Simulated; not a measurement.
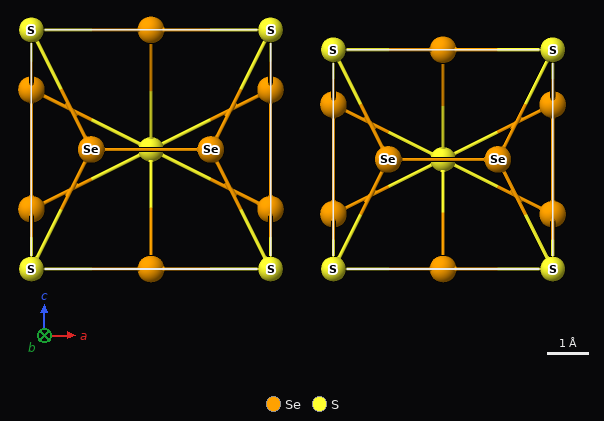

Two geometries of crystalline Se₃S (built on the A15_223 type) (coarse preliminary run), drawn at one scale. One is the start of a relaxation, the other its converged end. A ball-and-stick model of the cell of the calculation, seen along the b axis.

Computed with DFT PBE, scalar-relativistic, plane waves, PAW. (plane-wave cutoff 420 eV; k-point mesh 4 × 4 × 4; occupations gaussian; smearing width 0.1 eV; no spin polarisation; cell and atoms relaxed; force threshold 0.04 eV/Å; at most 70 steps)

Which of the two is the end point?

Answer. The right one is the relaxed one. Case: A15 type (Pm-3n, No. 223). The energy falls by 223 meV per atom in 4 accepted moves (5 points after the start). All forces vanish by symmetry, so only the cell relaxes. The pressure goes from −9.42 to −0.01 GPa. The SCF was repeated once at an unchanged geometry on a basis and grid sized afresh for the cell, which shifted the energy by 0.3 meV per atom at most. The atoms keep their places relative to the cell (all moves are under 0.005 Å). The drawn cell changes as follows: a = b = c 5.907 → 5.416 Å (−8.3 %); the volume changes by −22.9 %. Among the contacts that change: Se–Se 3.617 → 3.317 Å, S–Se 3.302 → 3.028 Å, Se–Se 2.953 → 2.708 Å. The space group stays Pm-3n (No. 223).

The PBE cell relaxation behind this (8 atoms in its input) took 51 s on one thread (processor not recorded). The program was a development build.
